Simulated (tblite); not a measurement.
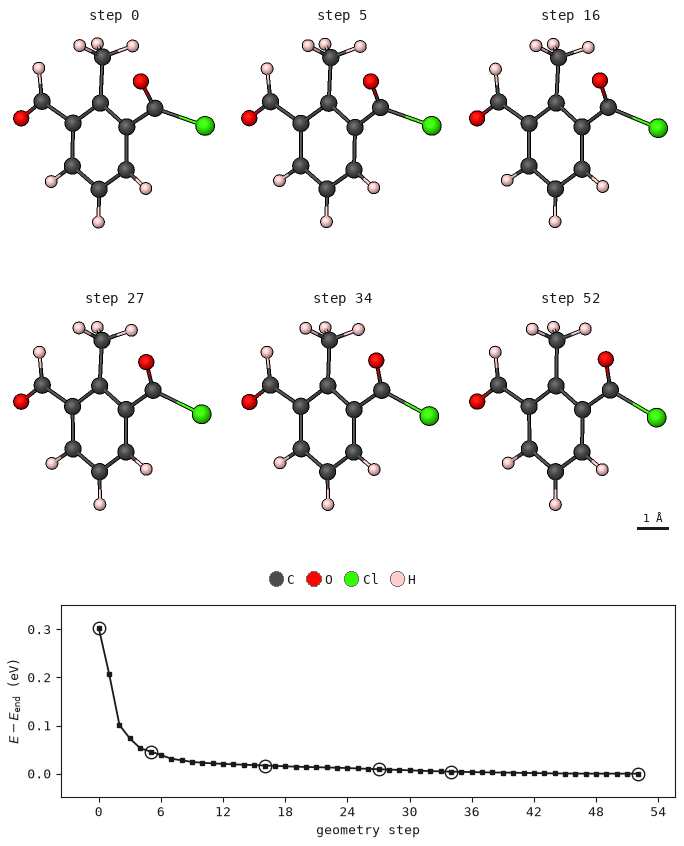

Frames of a relaxation of C$_{9}$H$_{7}$ClO$_{2}$, marked on the history of the run. The picture is a ball-and-stick view, seen from a free direction.

Level of theory: tblite, GFN2-xTB geometry optimisation, gas phase. 

**What happens along the run?**

The energy falls by 0.303 eV in 52 geometry steps. The largest move after the best rigid fit is that of an O atom, 0.38 Å. Largest moves by element: O 0.38 Å, Cl 0.34 Å, H 0.18 Å, C 0.06 Å. Among the contacts that change: C–O 1.233 → 1.189 Å, C–Cl 1.747 → 1.780 Å, C–H 1.109 → 1.087 Å, C–C 1.517 → 1.496 Å. Bond angles that change, for instance: C–C–O 117.2° → 128.6°, O–C–Cl 124.2° → 118.3°, C–C–Cl 118.6° → 113.1°. The run took 0.86 s on 1 thread of Arm Neoverse N1, with other jobs on the host. From step 0 to 5: a C atom moves most (0.08 Å), energy −0.257 eV. From step 5 to 16: the Cl atom moves most (0.10 Å), energy −0.029 eV. From step 16 to 27: the Cl atom moves most (0.11 Å), energy −0.008 eV. From step 27 to 34: an O atom moves most (0.11 Å), energy −0.005 eV. From step 34 to 52: an O atom moves most (0.10 Å), energy −0.004 eV.

```
step  E − E(0), eV
   0        0.0000
   1       -0.0949
   2       -0.2017
   3       -0.2293
   4       -0.2498
   5       -0.2566
   6       -0.2638
   7       -0.2716
   8       -0.2748
   9       -0.2782
  10       -0.2799
  12       -0.2823
  14       -0.2840
  17       -0.2865
  19       -0.2881
  21       -0.2892
  23       -0.2903
  25       -0.2918
  28       -0.2941
  30       -0.2957
  32       -0.2972
  34       -0.2985
  37       -0.2998
  39       -0.3004
  41       -0.3011
  43       -0.3018
  45       -0.3023
  48       -0.3026
  50       -0.3026
  52       -0.3026
```
